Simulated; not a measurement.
**Single-point calculation, with input and output: SiH3O3**

System: SiH3O3, multiplicity 4, SMILES [O][SiH](O)O.
Method: SVWN5/def2-SVPD, UKS.

The geometry is that of the parent species in another charge or spin state. The geometry comes from this level: PBE0-D4/def2-TZVP.

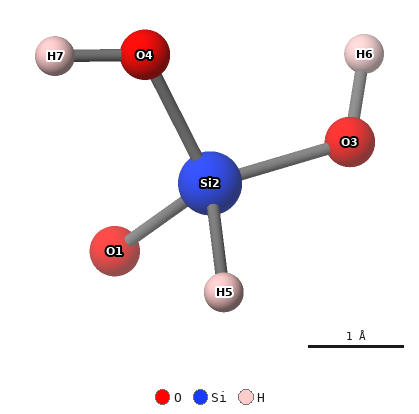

Figure 1. The structure as given in the input (ball-and-stick view, seen at a tilt; atoms are numbered from 1 in the order of the input).

### Input file
```yaml
crystal:
  periodic: [false, false, false]
  atoms:
    - {symbol: O, position_ang: [-1.574100, -0.944300, 0.000300]}
    - {symbol: Si, position_ang: [-0.294400, 0.091400, 0.191600]}
    - {symbol: O, position_ang: [0.802600, -0.313200, 1.317400]}
    - {symbol: O, position_ang: [0.528900, 0.254900, -1.211400]}
    - {symbol: H, position_ang: [-1.048200, 1.278500, 0.661900]}
    - {symbol: H, position_ang: [1.628500, -0.696500, 1.017400]}
    - {symbol: H, position_ang: [0.018000, 0.261100, -2.022700]}
basis:
  gaussian: {orbitals: def2-SVPD}
hamiltonian: {xc: {name: SVWN5}}
magnetization: {spin_polarized: true, initial_magnetization: 3}
accuracy: high
output: {orbitals: {seedname: orbitals}}
```

Hardware: 1 thread of Arm Neoverse V2, 24 GiB of memory available, shared host.

Launch command:
```bash
dft run run.yaml --threads 1 --pin off --max-ram 2610MiB --events-out events.jsonl --progress --plain --runs-dir runs
```

### Log
```
Functional definition: SVWN5
  name "SVWN5"
  exchange = slater_x
  correlation = vwn5_c
2293 factors; integrals over basis functions are off by at most 3.6e-9 eV
mean field evaluation 1: about -13966.4401 eV, gradient 5.9e1 eV
mean field evaluation 2: about -13827.0531 eV, gradient 1.7e2 eV
mean field evaluation 4: about -13955.4496 eV, gradient 6.6e1 eV
mean field evaluation 8: about -13973.3178 eV, gradient 3.2e1 eV
mean field evaluation 16: about -13979.5563 eV, gradient 4.4e-4 eV
mean field evaluation 32: about -13975.7666 eV, gradient 1.8e1 eV
mean field evaluation 64: about -13978.1271 eV, gradient 3.8e0 eV
mean field evaluation 96: about -13978.5122 eV, gradient 6.1e0 eV
mean field -13979.55629114 eV, -513.7392180159 hartree, gradient 1.2e-8 eV, S^2 3.755851; 10 other end points of the search recorded, 0 dependent functions left out
reference -13979.55629415 eV, -513.7392181266 hartree; 22, 19 occupied and 95, 98 virtual orbitals, 2293 factors
Total energy: -13979.55629415 eV, -513.7392181266 hartree
```

### Results in brief

```json
{"quantity": "outcome", "value": "converged"}
{"quantity": "total energy", "value": "−513.739218 hartree"}
{"quantity": "basis functions", "value": "117"}
{"quantity": "⟨S²⟩", "value": "3.756"}
{"quantity": "SCF solution under orbital rotations", "value": "stable"}
{"quantity": "HOMO (either spin)", "value": "−1.88 eV"}
{"quantity": "LUMO (either spin)", "value": "−9.32 eV"}
{"quantity": "wall time", "value": "19 s"}
{"quantity": "peak memory", "value": "0.41 GiB"}
```
